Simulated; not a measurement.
# What other settings do to the phonons of Rb3N (model cell, started as BiF3 type)

Wanted: the effect of changed and faulty phonon settings on Rb3N (model cell, started as BiF3 type).

Calculated with an electronic-structure code; DFT PBEsol, scalar-relativistic, plane waves, PAW.

The structure was built from a prototype and need not be the compound's stable phase.

**1. Set-up**

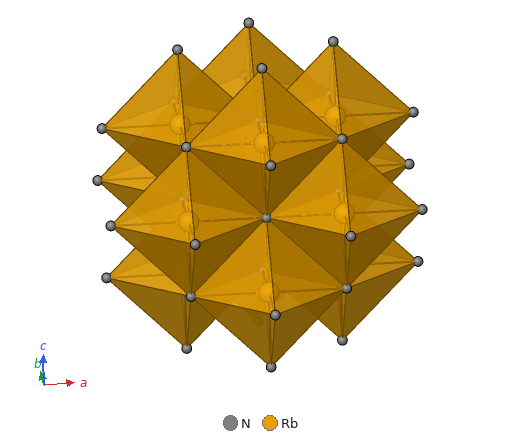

The starting structure, seen slightly off an axis (nitrogen grey, rubidium orange). This picture shows the conventional cell, with its axes. Some periodic images of atoms are drawn too.

**2. The dispersion**

The cell comes from relaxations at this level that are not shown. Stability and thermal properties need the whole zone. Linear response on a 2×2×2 q mesh gives force constants as far as a supercell of that size would.

Input file input.yaml:

```yaml
crystal:
  lattice:
    - [0.0, 3.7842650156, 3.7842650156]
    - [3.7842650156, 0.0, 3.7842650156]
    - [3.7842650156, 3.7842650156, 0.0]
  atoms:
    - { symbol: "N", position: [0.0, 0.0, 0.0] }
    - { symbol: Rb, position: [0.25, 0.25, 0.25] }
    - { symbol: Rb, position: [0.75, 0.75, 0.75] }
    - { symbol: Rb, position: [0.5, 0.5, 0.5] }
kpoints:
  mp_grid: { grid: [8, 8, 8] }
hamiltonian:
  xc: pbesol
scf:
  occupations: { method: methfessel_paxton, width: 0.15 }
output:
  eigenvalues: true
phonons:
  method: dfpt
  qmesh: [2, 2, 2]
  temperatures: { t_max: 1000, t_step: 50 }
  qpath:
    path:
      - [[0.0, 0.0, 0.0], [0.5, 0.0, 0.5], [0.625, 0.25, 0.625]]
      - [[0.375, 0.375, 0.75], [0.0, 0.0, 0.0], [0.5, 0.5, 0.5], [0.5, 0.25, 0.75], [0.5, 0.0, 0.5]]
    npoints: 10
```

On the command line:

```console
$ dft run input.yaml --threads 4 --pin off --max-ram 7168MiB --backend cpu --events-out ev --progress --plain --runs-dir out
```

Numbers of over 12 decimals in the logs are rounded to 6 here.

Output:

```text
Warning: phonons: the dynamical matrix that this run interpolates holds no multipole term above the dipole-dipole one, and a site of this crystal is no centre of inversion, so its interpolated transverse optical and acoustic branches and sound speeds can stay off near Gamma, and the density of states and the thermodynamics with them. What a run solves at a wave vector of phonons.qpoints, Gamma apart, where the deck admits one, is free of this, and under fd what a larger phonons.supercell samples
Engine: dft, x86_64-unknown-linux-gnu
Pseudopotentials: kind: paw
Pseudopotential: N, paw, valence charge 5, recommended cutoff 420 eV (normal), N.paw
Pseudopotential: Rb, paw, valence charge 9, recommended cutoff 420 eV (normal), Rb.paw
Functional definition: PBEsol
  exchange = pbesol_x
  correlation = pbesol_c
Crystal: 4 atoms, lattice volume = 108.386 Å³
Basis set: ecut = 420 eV, 2085 PW (Γ), exchange–correlation on 72×72×72 points (8 copies of the dense FFT grid, shifted against one another)
Bands: 20, of which v1, the nominal top of the filled ones, is band 16 counted from 1 (15 counted from 0)
Symmetry: 48 space group operations
k-points: 29 of 512
Non-local potential: N, projectors of the file, l = 0: 2, l = 1: 2, l = 2: 1
Non-local potential: Rb, projectors of the file, l = 0: 3, l = 1: 2, l = 2: 2
PAW form: soft (Blöchl's): semilocal exchange-correlation on the pseudo side does not see the compensation charge
PAW frozen core: N, regenerated for the run's functional, and the local potential with it (the file was generated under x = pbe(κ = 0.804, μ = 0.219515), c = pbe(β = 0.066725))
PAW frozen core: Rb, regenerated for the run's functional, and the local potential with it (the file was generated under x = pbe(κ = 0.804, μ = 0.219515), c = pbe(β = 0.066725))
PAW one-centre angular grid: N, 110 points (default); XC on 64 Gauss nodes
PAW one-centre angular grid: Rb, 110 points (default); XC on 64 Gauss nodes
Initial density: superposition of atomic densities (neutral atoms: chi_scale 0, normalization atom), corrected by the library's trained network
Initial wavefunctions: pseudopotential atomic-orbital guess
Functional: x = pbesol(κ = 0.804, μ = 0.123457), c = pbesol(β = 0.046)
SCF iter   1: F=—  HF=-10026.298279 eV  |F-HF|=—  |Δ(HF+E_count)|=         —  Δρ=1.60e-2  dr2=4.90e-1  ethr=1.77e-3  ⟨swp⟩=8.4  Hψ=3127  notcnv=0
preconditioner: auto → Kerker (q_TF=auto, 2.226 Å⁻¹)  [metal: Δε(μ)=0.064 eV  Ē_g=12.248 eV  σ=0.150 eV  W_gap=0.33  n_scr=14 (ndim 8)  ℏωp=18.2 eV  f_vac=0.000  D(μ)=0.61/eV (n_scr^D=0)]
SCF iter   2: F=—  HF=-10026.255980 eV  |F-HF|=—  |Δ(HF+E_count)|=   4.23e-2  S|Δr|=    0.00e0  Δρ=1.06e-2  dr2=1.52e-1  ethr=1.53e-3  ⟨swp⟩=2.0  Hψ=1020  notcnv=0
preconditioner: auto → none  [insulator: Δε(μ)=0.129 eV  Ē_g=12.311 eV  σ=0.150 eV  W_gap=0.51  n_scr=14 (ndim 8)  ℏωp=18.2 eV  f_vac=0.000  D(μ)=0.89/eV (n_scr^D=0)  ε∞_Penn≈3.2]
SCF iter   3: F=—  HF=-10026.232218 eV  |F-HF|=—  |Δ(HF+E_count)|=   2.38e-2  S|Δr|=    0.00e0  Δρ=1.18e-3  dr2=2.32e-3  ethr=4.75e-4  ⟨swp⟩=2.0  Hψ=682  notcnv=0
SCF iter   4: F=—  HF=-10026.231595 eV  |F-HF|=—  |Δ(HF+E_count)|=   6.23e-4  S|Δr|=    0.00e0  Δρ=3.39e-4  dr2=9.20e-5  ethr=7.24e-6  ⟨swp⟩=2.1  Hψ=920  notcnv=0
SCF iter   5: F=—  HF=-10026.231614 eV  |F-HF|=—  |Δ(HF+E_count)|=   1.86e-5  S|Δr|=    0.00e0  Δρ=7.22e-5  dr2=8.48e-6  ethr=2.88e-7  ⟨swp⟩=2.0  Hψ=1032  notcnv=0
SCF iter   6: F=—  HF=-10026.231620 eV  |F-HF|=—  |Δ(HF+E_count)|=   6.11e-6  S|Δr|=    0.00e0  Δρ=2.49e-5  dr2=3.74e-7  ethr=2.65e-8  ⟨swp⟩=2.0  Hψ=872  notcnv=0
SCF iter   7: F=—  HF=-10026.231617 eV  |F-HF|=—  |Δ(HF+E_count)|=   2.64e-6  S|Δr|=    0.00e0  Δρ=6.93e-6  dr2=4.69e-8  ethr=1.17e-9  ⟨swp⟩=2.2  Hψ=965  notcnv=0
SCF iter   8: F=—  HF=-10026.231617 eV  |F-HF|=—  |Δ(HF+E_count)|=   1.56e-8  S|Δr|=    0.00e0  Δρ=1.61e-6  dr2=2.65e-9  ethr=1.46e-10  ⟨swp⟩=2.0  Hψ=1022  notcnv=0
SCF iter   9: F=—  HF=-10026.231617 eV  |F-HF|=—  |Δ(HF+E_count)|=  8.84e-10  S|Δr|=    0.00e0  Δρ=1.48e-7  dr2=2.17e-11  ethr=8.30e-12  ⟨swp⟩=2.3  Hψ=932  notcnv=0
SCF iter  10: F=-10026.231617 eV  HF=-10026.231617 eV  |F-HF|=3.64e-12  |Δ(HF+E_count)|=  7.28e-12  S|Δr|=    0.00e0  Δρ=8.48e-9  dr2=1.08e-13  ethr=1.00e-12  ⟨swp⟩=6.7  Hψ=3061  notcnv=0
the search or the solves at the SCF's close seem to have found levels that the self-consistency loop had missed (the run counts 1). By its estimate they hold under 1e-12 electrons; where the run keeps them, the occupations were computed again with them
SCF 1 converged in 10 iterations: F = -10026.231617 eV  dr2 = 1.08e-13
  greatest PAW one-centre occupation: 0.974 electrons in one spin orbital (limit 2), on the Rb atom at site 2 (counted from 0), in its partial waves of l = 0
Initial density: read from a saved state, or passed on in memory by an earlier SCF of this step, an earlier step, the calling program or the single point that the run made first
[...]
eigensolver tolerance schedule: the retry pair's looser diagonalisation over-reported the residual by 342268.41 of it (diagonalisation noise at an unbounded share of the residual, at the tolerance the schedule requests for it); recorded, not acted on — ethr = c·dr2/N_el stays at c = 1.0e-1
preconditioner: auto → Kerker (q_TF=auto, 2.226 Å⁻¹)  [metal: Δε(μ)=0.056 eV  Ē_g=12.297 eV  σ=0.150 eV  W_gap=0.30  n_scr=14 (ndim 8)  ℏωp=18.2 eV  f_vac=0.000  D(μ)=0.83/eV (n_scr^D=0)]
[...]
SCF 2 converged in 9 iterations: F = -10026.231617 eV  dr2 = 5.54e-12
k-points: 59 of 512 (irreducible under 8 space group operations, time reversal used)
[...]
SCF iter   1: F=—  HF=-10026.234427 eV  |F-HF|=—  |Δ(HF+E_count)|=         —  Δρ=1.61e-4  dr2=6.09e-5  ethr=3.79e-6  ⟨swp⟩=3.4  Hψ=8565  notcnv=0  defer=113
preconditioner: auto → none  [insulator: Δε(μ)=0.005 eV  Ē_g=12.296 eV  n_scr=14 (ndim 8)  ℏωp=18.2 eV  f_vac=0.000  ε∞_Penn≈3.2]
SCF iter   2: F=—  HF=-10026.234467 eV  |F-HF|=—  |Δ(HF+E_count)|=   4.05e-5  Δρ=4.57e-4  dr2=3.72e-4  ethr=1.90e-7  ⟨swp⟩=2.2  Hψ=1561  notcnv=0  defer=94
SCF iter   3: F=—  HF=-10026.234418 eV  |F-HF|=—  |Δ(HF+E_count)|=   4.87e-5  Δρ=9.24e-6  dr2=1.76e-7  ethr=1.90e-7  ⟨swp⟩=2.0  Hψ=1416  notcnv=0  defer=59
SCF iter   4: F=—  HF=-10026.234418 eV  |F-HF|=—  |Δ(HF+E_count)|=   8.83e-8  Δρ=1.93e-6  dr2=3.63e-9  ethr=5.49e-10  ⟨swp⟩=2.1  Hψ=1979  notcnv=0  defer=11
SCF iter   5: F=—  HF=-10026.234418 eV  |F-HF|=—  |Δ(HF+E_count)|=  3.44e-10  Δρ=7.05e-7  dr2=6.23e-10  ethr=1.13e-11  ⟨swp⟩=2.2  Hψ=2062  notcnv=0  defer=11
[...]
SCF iter   3: F=—  HF=-10026.231997 eV  |F-HF|=—  |Δ(HF+E_count)|=   1.56e-6  Δρ=6.07e-5  dr2=2.45e-6  ethr=1.41e-8
SCF iter   4: F=-10026.231997 eV  HF=-10026.231997 eV  |F-HF|=2.81e-8  |Δ(HF+E_count)|=   3.98e-7  Δρ=8.04e-6  dr2=2.07e-8  ethr=7.64e-9
SCF 1 converged in 4 iterations: F = -10026.231997 eV  dr2 = 2.07e-8
DFPT response loops at Γ: preconditioner auto → Resta (q_TF=auto, 2.226 Å⁻¹)  ε∞=35.5 (no band partly filled); β = 1.00, the filter's whole step (`scf.mixing.beta` (0.50) is not read by the response loops at its default; to damp them type it under 1.00, their step now; it binds the ground state too); Broyden in place of MSR1
NSCF: frozen V_eff on 29 k-points
NSCF: frozen V_eff on 59 k-points
DFPT response loops at q = (0, 0, 0) (fractional): preconditioner auto → Kerker (q_TF=auto, 2.226 Å⁻¹) (partly filled bands, converged f_vac=0.000); β = 1.00, the filter's whole step (`scf.mixing.beta` (0.50) is not read by the response loops under this deck's `scf.mixing.preconditioner`; to damp them name `kerker` or `kerker_dos`, under which they read `scf.mixing.beta`, and type it under 1.00, their step now; both keys bind the ground state too); Broyden in place of MSR1
NSCF: frozen V_eff on 300 k-points
DFPT response loops at q = (0, 0, -0.5) (fractional): mixed as the last ones told, above
NSCF: frozen V_eff on 190 k-points
DFPT response loops at q = (0, -0.5, -0.5) (fractional): mixed as the last ones told, above
SCF converged after 10 iterations
Stability not checked: this state was not tested for a lower state beside it, because cold or Methfessel-Paxton smearing, or corrected tetrahedra, fill the levels in a way that the test cannot read (fill_not_monotonic; see scf.lower_state_search)
Free energy (F): -10026.231617 eV
Harris-Foulkes:  -10026.231617 eV  (|F-HF|=3.64e-12)
Internal energy: -10026.240963 eV  (E = F + TS)
E sigma→0 (E₀):  -10026.233954 eV
Entropy (-TS):   0.009346 eV (2.337 meV/atom)
Fermi energy:    7.473029 eV
Step filling:    the computed levels leave a gap of 0.0046 eV = 0.0 smearing widths at the electron count; against every level under it full and every level over it empty, smearing changes F+E_penalty+E_count by +2.809 meV and its σ→0 estimate by +0.473 meV
--- Per-component energies (eV) ---
  E_band       = -183.878068
  E_kinetic    = 702.070262
  E_local      = -1577.375172  (includes V_loc(G=0)·N_el)
  E_nonlocal   = 570.298733
  E_hartree    = 368.562134
  E_xc         = -447.044403
  E_vxc        = -484.664147  (∫ρ·V_xc dr)
  E_paw        = -7828.547248  (= ΣΔE_a)
  E_vpaw       = -131.332081  (= ΣTr[D̂ρ^β])
  E_aug_tail   = 0.000077  (compensation charges beyond the density's cutoff)
  E_ewald      = -1814.604456
  E_core_change = 0.399111  (= ΣΔE_core)
  E_smearing   = 0.009346  (= −TS)
  E_closure    = -0.000000  (closes the sum)
  Σ components = -10026.231617   (vs F -10026.231617, Δ=0.00e0)
--- Band table (eV; the first three rows and the last of 29) ---
  k-point 0: bands = [... 12 lower, -3.1507, 7.1015, 7.1015, 7.1015, 7.4782, 8.8577, 8.8577, 11.7513]
  k-point 1: bands = [... 12 lower, -3.0896, 6.7625, 7.0641, 7.0641, 8.1038, 9.1034, 9.1034, 11.3964]
  k-point 2: bands = [... 12 lower, -2.9972, 6.6221, 7.0150, 7.0150, 9.0081, 9.7314, 9.7314, 10.7696]
  k-point 28: bands = [... 12 lower, -2.8859, 6.9775, 6.9775, 7.2984, 9.7949, 9.9423, 9.9423, 10.2637]
--- Phonons (Γ-DFPT): 3 representative perturbations + reference (Σ response iterations 9) ---
  ASR residual: 2.308e-5 → 0.000e0 eV/Å²; symmetrization residual: 7.669e-7 eV/Å²
  ASR residual per site (eV/Å²): 4.36e-6 5.95e-6 5.95e-6 2.31e-5
  Γ frequencies (cm⁻¹): -85.39 -85.39 -85.39 0.00 0.00 0.00 88.58 88.58 88.58 107.09 107.09 107.09
  Unit cell's response to a homogeneous field: 3 representative field directions (Σ response iterations 12)
  ε∞ (high-frequency dielectric tensor):
        9.262739     0.000000     0.000000
        0.000000     9.262739     0.000000
        0.000000     0.000000     9.262739
  ε⁰ (static dielectric tensor): not given — the deck does not say what the cell's rigid motions are, and on a molecule in a box or a wire the rigid rotations would enter the sum over the modes at Γ. For a crystal or a slab, whose only rigid motions are the translations, set phonons.rigid_motions: translations.
  Born effective charges Z* (e; rows j = field, columns β = displacement):
    site 0:
        -2.78204   -0.00000   -0.00000
         0.00000   -2.78204   -0.00000
         0.00000    0.00000   -2.78204
    site 1:
         0.80642    0.00000    0.00000
        -0.00000    0.80642   -0.00000
        -0.00000    0.00000    0.80642
    site 2:
         0.80642    0.00000    0.00000
        -0.00000    0.80642    0.00000
         0.00000   -0.00000    0.80642
    site 3:
         1.16920   -0.00000    0.00000
         0.00000    1.16920    0.00000
        -0.00000   -0.00000    1.16920
  Z* charge neutrality: 3.356e-3 e pre-enforcement
  solved inside a basis spanned on the 8×8×8 k-mesh, on 10×10×10 k-points transformed towards the longest dipole: ε∞ is read to err by 3.1e-2, Z* by 1.3e-2 e; Z* is corrected for what the basis lacks
  optical modes at Γ without the LO–TO term, one row a degenerate level:
      ω (cm⁻¹)  modes    IR ((D/Å)²/amu)
        -85.39      3            38.8647
         88.58      3             0.0000
        107.09      3             1.5398
  optical modes at Γ + LO–TO along q̂ = [1.0000, 0.0000, 0.0000]:
      ω (cm⁻¹)  modes    IR ((D/Å)²/amu)
        -85.39      2            25.9098
         88.58      3             0.0000
         98.53      1             1.0541
        107.09      2             1.0266
        151.93      1            12.4141
  optical modes at Γ + LO–TO along q̂ = [0.0000, 1.0000, 0.0000]:
      ω (cm⁻¹)  modes    IR ((D/Å)²/amu)
        -85.39      2            25.9098
         88.58      3             0.0000
         98.53      1             1.0541
        107.09      2             1.0266
        151.93      1            12.4141
  optical modes at Γ + LO–TO along q̂ = [0.0000, 0.0000, 1.0000]:
      ω (cm⁻¹)  modes    IR ((D/Å)²/amu)
        -85.39      2            25.9098
         88.58      3             0.0000
         98.53      1             1.0541
        107.09      2             1.0266
        151.93      1            12.4141
--- Phonons (arbitrary-q DFPT): 3 irreducible q on the 2×2×2 mesh ---
  q = [0.0000, 0.0000, 0.0000] (star 1, of the zone-centre solve; hermiticity 8.11e-7, symmetrization 4.82e-14): -85.39 -85.39 -85.39 0.00 0.00 0.00 88.58 88.58 88.58 107.09 107.09 107.09
  q = [0.0000, 0.0000, -0.5000] (star 4, 3 solved perturbations on 150 of 512 k-point pairs; hermiticity 2.34e-5, symmetrization 1.23e-5): -57.26 -57.26 -30.11 -30.11 20.60 49.28 81.88 81.88 114.92 114.92 120.60 177.60
  q = [0.0000, -0.5000, -0.5000] (star 3, 6 solved perturbations in 462 linear systems a pass and spin channel, the states on 95 of 512 k-point pairs; hermiticity 1.16e-6, symmetrization 1.44e-7): -90.12 -90.12 -38.36 -38.36 27.67 52.19 62.18 62.18 103.28 135.43 135.43 178.13
  sum rule: each row above includes the acoustic sum rule's correction from the zone centre's row sums; it moved no ω² by more than (0.29 cm⁻¹)²
  mesh force constants: q→R imaginary residual 3.41e-17; ASR residual 2.308e-5 → 0.000e0 eV/Å²; symmetrization residual 1.776e-15 eV/Å²
  interpolated dispersion: 63 rows × 12 modes
  density of states and harmonic sums: on the 14×14×14 q-mesh, interpolated from the force constants of a 2×2×2 supercell (with the dipole–dipole term)
  largest difference from the sums on the solved wave vectors: F 3.04e-2 eV, S 4.73e-5 and C_V 1.70e-5 eV/K
  zero-point energy: 0.046937 eV/cell   skipped modes (ω ≤ 0): 423, of them read as no rigid motion or as one in doubt: 420 (4.052e0 modes/cell left out, lowest -90.12 cm⁻¹)   left out of the sums: 3.38e-1 of the cell's modes: C_V's classical limit lies that fraction below 3 k_B per atom; for a crystal, a wire or a layer, F and S can be off by more, and a phonons.interpolated_qmesh denser along its periods is the remedy for the sampling
```

The job ended after 50 s (4 threads of Intel Xeon 6975P-C (Granite Rapids), shared host; peak memory 1.2 GiB; 2.8 min of CPU time).

The column dr2 measures how far the density is from self-consistency, as an energy; F and HF (Harris–Foulkes) agree once it is small.

Numbers from this step:

| Property | Result |
| --- | --- |
| volume per atom | 27.10 Å³ |
| gap on the k-mesh | 0 eV |
| sum-rule residual before enforcement | 2.31e-5 eV/Å² |
| miss of the charge sum rule | 0.003356 e |
| estimated error of the dielectric tensor | 0.03128 |
| estimated error of the Born charges | 0.01272 e |
| lowest frequency on the path | -90.12 cm⁻¹ |
| point group | m-3m |
| highest frequency on the path or at a solved wavevector | 178.1 cm⁻¹ |
| highest optical mode at the zone centre (no LO-TO term) | 107.1 cm⁻¹ |
| lowest optical zone-centre mode | -85.39 cm⁻¹ |
| mean high-frequency dielectric constant | 9.263 |
| largest Born charge (third of the trace) | -2.782 e |
| top of the zone-centre spectrum with the field | 151.9 cm⁻¹ |
| lowest mode on the q mesh (acoustic modes at Γ apart) | -90.12 cm⁻¹ |

Frequencies (cm⁻¹) solved at each irreducible wavevector; negative means imaginary. Frequencies by wavevector, by row:

```tsv
q in reciprocal lattice units	star	mode 1	mode 2	mode 3	mode 4	mode 10	mode 11	mode 12
0 0 0	1	-85.4	-85.4	-85.4	0	107.1	107.1	107.1
0 0 -0.5	4	-57.3	-57.3	-30.1	-30.1	114.9	120.6	177.6
0 -0.5 -0.5	3	-90.1	-90.1	-38.4	-38.4	135.4	135.4	178.1
```

Symmetry leaves 3 wavevectors to solve. The lowest mode among them, the acoustic zeros apart, lies at q = (0, -0.5, -0.5) and is imaginary, 90.1i cm⁻¹, so the energy falls along it.

(Part 1 of 2 ends here.)

[Logs are printed without paths, hosts, clocks, repeated set-up lines and the standing remarks that a program may print on its own settings, such as how far it seeks lower states.]

[Hosts, paths, dates, database ids (printed as entryN), source tags and the programs' standing remarks are cut or masked in the printed files.]
